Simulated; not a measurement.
# Lattice dynamics of AlN (model cell, started as CsCl type)

Wanted: phonon frequencies of AlN (model cell, started as CsCl type) and what follows from them.

Method: DFT LDA, scalar-relativistic, plane waves, PAW; PAW set soft_1.

The structure was built from a prototype and need not be the compound's stable phase.

### 1. The starting structure

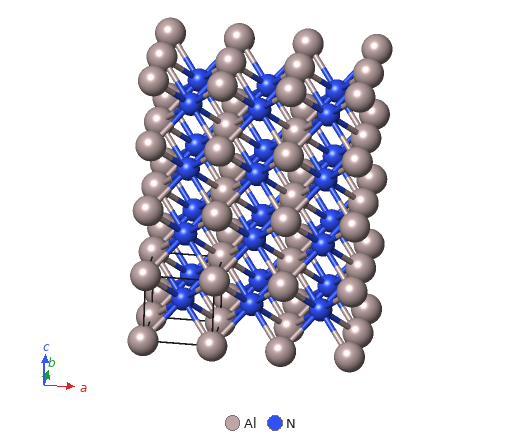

Start, viewed slightly off an axis; aluminium light grey, nitrogen blue. 3×2×4 cells are drawn. Some periodic images of atoms are drawn too.

### 2. Coarse relaxation

The start is far from rest, so a relaxation with loose tolerances brings it close first.

Input file input.yaml:

```yaml
crystal:
  lattice:
    - [2.39577, 0.0, 0.0]
    - [0.0, 2.39577, 0.0]
    - [0.0, 0.0, 2.39577]
  atoms:
    - { symbol: Al, position: [0.0, 0.0, 0.0] }
    - { symbol: "N", position: [0.5, 0.5, 0.5] }
kpoints:
  mp_grid: { grid: [8, 8, 8] }
hamiltonian:
  xc: lda
  pseudopotentials: { kind: paw, paw: { folder: soft_1 }, xc_functional: pbe }
scf:
  occupations: { method: gaussian, width: 0.1 }
output:
  forces: true
  stress: true
  eigenvalues: true
relax:
  adjacent_minimum: "off"
  f_tol: 0.05
  max_steps: 80
  cell: { stress_tol: 0.5 }
```

Run with:

```
$ dft run input.yaml --threads 4 --pin off --max-ram 10240MiB --backend cpu --events-out ev --progress --plain --runs-dir out
```

Numbers of over 12 decimals in the logs are rounded to 6 here.

The log of the run:

```text
The last accepted step is kept in <dir> (removed where the run ends without a failure and the disk answers)
Engine: dft, aarch64-unknown-linux-gnu
Pseudopotentials: kind: paw
Pseudopotential: Al, paw, valence charge 3, recommended cutoff 420 eV (normal), soft_1/Al.paw
Pseudopotential: N, paw, valence charge 5, recommended cutoff 420 eV (normal), soft_1/N.paw
Functional definition: SPW92
[...]
--- Relaxed structure (5 steps of the walk, 5 accepted, 2 SCFs on fresh bases) ---
  F+E_penalty+E_count = -886.44253979 eV   max|allowed force component| = 6.620e-31 eV/Å   (the final SCF, on the basis selected at the relaxed cell)
  cell:  # Å, volume = 16.9579 Å³
    - [2.569159, 0, 0]
    - [0, 2.569159, 0]
    - [0, 0, 2.569159]
  atoms:
    - { symbol: Al, position: [0, 0, 0] }
    - { symbol: N, position: [0.5, 0.5, 0.5] }
[key lines of the parts left out:]
SCF converged after 7 iterations
Free energy (F): -886.442540 eV
Fermi energy:    12.307379 eV
P = ⅓ Tr σ = 0.1037 GPa (1.037 kbar)
```

Wall time 1.7 s (4 threads of Arm Neoverse V1, shared host); peak memory 0.25 GiB; 4.8 s of CPU time.

Step by step:

```
step  energy less that of the first step (eV)  largest force component (eV/Å)  pressure (GPa)  volume (Å³)
   1                                   0.0000                          0.0000           69.65        13.75
   2                                  -0.3468                          0.0000           38.33        14.81
   3                                  -0.5492                          0.0000            7.24        16.34
   4                                  -0.5584                          0.0000           -0.41        16.85
  5*                                  -0.5843                          0.0000            1.56        16.85
   6                                  -0.5846                          0.0000            0.11        16.96
  7*                                  -0.5848                          0.0000            0.10        16.96
```

Relaxation steps marked * repeat the geometry before them on a plane-wave basis chosen anew for their cell, so energy and pressure can jump there.

The run keeps the 48 symmetry operations that it works with, so distortions that break them were not tested.

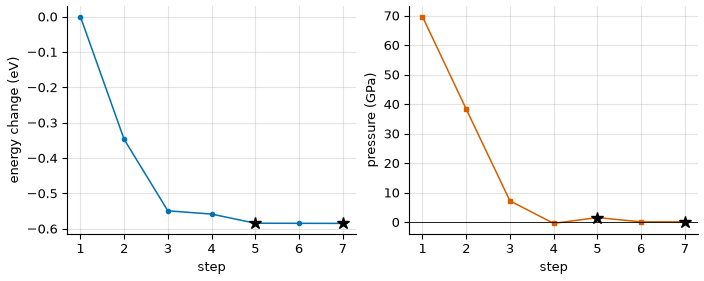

Energy and pressure along the relaxation. Stars mark steps on a basis chosen anew.

```
conventional cell, symmetrised  before  after   change
                         a (Å)   2.396  2.569   +7.2 %
                         b (Å)   2.396  2.569   +7.2 %
                         c (Å)   2.396  2.569   +7.2 %
              volume (Å³/atom)    6.88   8.48  +23.3 %
```

Final coordinates:

```cif
data_structure
_symmetry_space_group_name_H-M 'P 1'
_symmetry_Int_Tables_number 1
_cell_length_a 2.5692
_cell_length_b 2.5692
_cell_length_c 2.5692
_cell_angle_alpha 90.000
_cell_angle_beta 90.000
_cell_angle_gamma 90.000
_cell_volume 16.96
loop_
_atom_site_label
_atom_site_type_symbol
_atom_site_fract_x
_atom_site_fract_y
_atom_site_fract_z
_atom_site_occupancy
Al1 Al 0.00000 0.00000 0.00000 1
N2 N 0.50000 0.50000 0.50000 1
```

Numbers from this step:

* pressure: 0.1037 GPa
* volume per atom: 8.479 Å³
* gap on the k-mesh: 0 eV

In this step the volume went from 6.88 to 8.48 Å³/atom.

### 3. Relaxation

Harmonic phonons are second derivatives at a point where the forces vanish, and they are wanted at zero stress, so atoms and cell are relaxed first.

input.yaml, the sections that differ from step 2:

```yaml
crystal:
  lattice:
    - [2.5691593741, 0.0, 0.0]
    - [0.0, 2.5691593741, 0.0]
    - [0.0, 0.0, 2.5691593741]
  atoms:
    - { symbol: Al, position: [0.0, 0.0, 0.0] }
    - { symbol: "N", position: [0.5, 0.5, 0.5] }
kpoints:
  mp_grid: { grid: [16, 16, 16] }
relax:
  adjacent_minimum: "off"
  f_tol: 0.005
  max_steps: 80
  cell: { stress_tol: 0.05 }
# hamiltonian, scf, output: as in step 2
```

The log of the run:

```text
[...]
Crystal: 2 atoms, lattice volume = 16.958 Å³
Basis set: ecut = 420 eV, 341 PW (Γ)
Bands: 8, of which v1, the nominal top of the filled ones, is band 4 counted from 1 (3 counted from 0)
Symmetry: 48 space group operations
[...]
k-points: 165 of 4096
[...]
0.000000       0.000000       0.002793
  P = ⅓ Tr σ = 0.0028 GPa (0.028 kbar)
--- Band table (eV; the first three rows and the last of 165) ---
[...]
--- Relaxed structure (3 steps of the walk, 3 accepted, 1 SCFs on fresh bases) ---
[...]
cell:  # Å, volume = 16.9702 Å³
    - [2.569778, 0, 0]
    - [0, 2.569778, 0]
    - [0, 0, 2.569778]
  atoms:
    - { symbol: Al, position: [0, 0, 0] }
    - { symbol: N, position: [0.5, 0.5, 0.5] }
[key lines of the parts left out:]
SCF converged after 7 iterations
Free energy (F): -886.445287 eV
Fermi energy:    12.294205 eV
```

It took 2.5 s on 4 threads; peak memory 0.29 GiB; 8.4 s of CPU time.

Little changed from the start: no atom moved by 0.005 Å and no cell edge by 0.1 %.

Numbers from this step:

```
pressure        : 0.002793 GPa
volume per atom : 8.485 Å³
```

In this step the volume went from 8.48 to 8.49 Å³/atom.

### 4. Tight relaxation

Phonons need a cell at rest on their own settings, so the relaxation is repeated with tight tolerances on forces and stress on the k mesh and occupations of the first response run.

input.yaml, the sections that differ from step 3:

```yaml
crystal:
  lattice:
    - [2.569778269, 0.0, 0.0]
    - [0.0, 2.569778269, 0.0]
    - [0.0, 0.0, 2.569778269]
  atoms:
    - { symbol: Al, position: [0.0, 0.0, 0.0] }
    - { symbol: "N", position: [0.5, 0.5, 0.5] }
scf:
  occupations: { method: methfessel_paxton, width: 0.2 }
relax:
  adjacent_minimum: "off"
  f_tol: 0.001
  max_steps: 60
  cell: { stress_tol: 0.01 }
# kpoints, hamiltonian, output: as in step 3
```

The log of the run:

```text
[...]
Crystal: 2 atoms, lattice volume = 16.970 Å³
Basis set: ecut = 420 eV, 341 PW (Γ)
Bands: 8, of which v1, the nominal top of the filled ones, is band 4 counted from 1 (3 counted from 0)
Symmetry: 48 space group operations
[...]
k-points: 165 of 4096
[...]
P = ⅓ Tr σ = -0.0051 GPa (-0.051 kbar)
--- Band table (eV; the first three rows and the last of 165) ---
[...]
--- Relaxed structure (1 steps of the walk, 1 accepted, 1 SCFs on fresh bases) ---
[...]
cell:  # Å, volume = 16.9702 Å³
    - [2.569778269, 0.0, 0.0]
    - [0.0, 2.569778269, 0.0]
    - [0.0, 0.0, 2.569778269]
  atoms:
    - { symbol: Al, position: [0.0, 0.0, 0.0] }
    - { symbol: N, position: [0.500000, 0.500000, 0.500000] }
[key lines of the parts left out:]
SCF converged after 3 iterations
Free energy (F): -886.443961 eV
Fermi energy:    12.290006 eV
```

Run time: 1.5 s. Hardware: 4 threads; peak memory 0.29 GiB; 4.8 s of CPU time.

Little changed from the start: no atom moved by 0.005 Å and no cell edge by 0.1 %.

This step gave:

* pressure: -0.005069 GPa

The forces vanish by symmetry and the pressure is -0.005 GPa, within the tolerances set. The cell now holds 8.49 Å³/atom.

### 5. Linear response at the zone centre

The zone centre comes first: it holds the modes that light can see, as far as symmetry allows. No field response is asked, since the mesh shows no gap.

input.yaml, as its differences from that of step 4:

```diff
@@ -16,9 +16,4 @@
 output:
-  forces: true
-  stress: true
   eigenvalues: true
-relax:
-  adjacent_minimum: "off"
-  f_tol: 0.001
-  max_steps: 60
-  cell: { stress_tol: 0.01 }
+phonons:
+  method: dfpt
```

The log of the run:

```text
[...]
Crystal: 2 atoms, lattice volume = 16.970 Å³
Basis set: ecut = 420 eV, 341 PW (Γ), exchange–correlation on 36×36×36 points (8 copies of the dense FFT grid, shifted against one another)
Bands: 8, of which v1, the nominal top of the filled ones, is band 4 counted from 1 (3 counted from 0)
Symmetry: 48 space group operations
k-points: 405 of 4096 (irreducible under 8 space group operations, time reversal used)
[...]
SCF iter   1: F=—  HF=-887.349381 eV  |F-HF|=—  |Δ(HF+E_count)|=         —  Δρ=1.17e-1  dr2=3.03e0  ethr=3.10e-3  ⟨swp⟩=4.9  Hψ=21692  notcnv=0
[...]
SCF iter   8: F=-886.443960 eV  HF=-886.443960 eV  |F-HF|=3.75e-12  |Δ(HF+E_count)|=  8.29e-11  S|Δr|=    0.00e0  Δρ=1.87e-7  dr2=4.72e-12  ethr=1.00e-12  ⟨swp⟩=3.8  Hψ=12670  notcnv=0
[...]
SCF 1 converged in 8 iterations: F = -886.443960 eV  dr2 = 4.72e-12
[...]
DFPT response loops at Γ: preconditioner auto → Kerker (q_TF=auto, 2.407 Å⁻¹) (partly filled bands, converged f_vac=0.000); β = 1.00, the filter's whole step (`scf.mixing.beta` (0.50) is not read by the response loops under this deck's `scf.mixing.preconditioner`; to damp them name `kerker` or `kerker_dos`, under which they read `scf.mixing.beta`, and type it under 1.00, their step now; both keys bind the ground state too); Broyden in place of MSR1
SCF converged after 8 iterations
[...]
Free energy (F): -886.443960 eV
[...]
Internal energy: -886.443838 eV  (E = F + TS)
E sigma→0 (E₀):  -886.443930 eV
Entropy (-TS):   -0.000122 eV (-0.061 meV/atom)
Fermi energy:    12.290005 eV
[...]
--- Band table (eV; the first three rows and the last of 405) ---
[...]
--- Phonons (Γ-DFPT): 2 representative perturbations + reference, on 405 of 4096 k-points (Σ response iterations 6) ---
  k mesh reduced under 8 symmetry operations, with k and −k counted as one. Each operation leaves every solved perturbation unchanged. A smaller set is not used because it would not reduce the number of displacements times k-points to solve
  ASR residual: 1.533e-4 → 0.000e0 eV/Å²; symmetrization residual: 1.109e-6 eV/Å²
  ASR residual per site (eV/Å²): 7.52e-6 1.53e-4
  Γ frequencies (cm⁻¹): -269.76 -269.76 -269.76 0.00 0.00 0.00
  non-analytic LO–TO correction: not included (Born effective charges unavailable; polar crystals: no LO–TO splitting at Γ)
```

Wall time 4.2 s (4 threads); peak memory 0.42 GiB; 14 s of CPU time.

Reading the cycles: dr2 is the Hartree energy of the density residual (eV), the measure of convergence; HF is the Harris–Foulkes estimate of the energy, which meets the free energy F at convergence.

Numbers from this step:

```
sum-rule residual before enforcement                    : 1.53e-4 eV/Å²
point group                                             : m-3m
highest optical mode at the zone centre (no LO-TO term) : -269.8 cm⁻¹
lowest optical zone-centre mode                         : -269.8 cm⁻¹
```

Patterns of degenerate modes are one choice out of their space. The modes at Γ (shares of kinetic energy by element, %) (negative means imaginary):

```
mode  frequency (cm⁻¹)  symmetry  Al %  N %
   1            -269.8       T1u    34   66
   2            -269.8       T1u    34   66
   3            -269.8       T1u    34   66
   4               0.0  acoustic    66   34
   5               0.0  acoustic    66   34
   6               0.0  acoustic    66   34
```

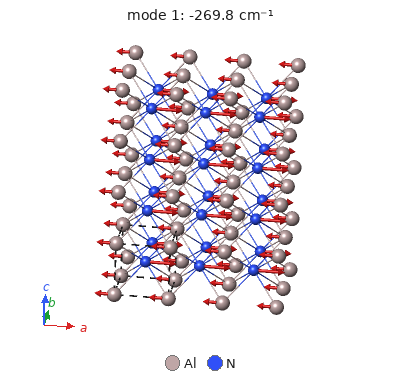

Displacement patterns of mode 1 at Γ; arrows are exaggerated. 3×2×4 cells are drawn. Some periodic images of atoms are drawn too.

Before it was imposed, the acoustic sum rule was missed by 1.5e-4 eV/Å². Small misses are needed for a sound result but don't prove that mesh and cutoff are converged. The lowest optical mode is imaginary, 269.8i cm⁻¹, so the energy falls along it.

(Continued in part 2 of 2.)

[Logs are printed without paths, hosts, clocks, repeated set-up lines and the standing remarks that a program may print on its own settings, such as how far it seeks lower states.]

[Hosts, paths, dates, database ids (printed as entryN), source tags and the programs' standing remarks are cut or masked in the printed files.]
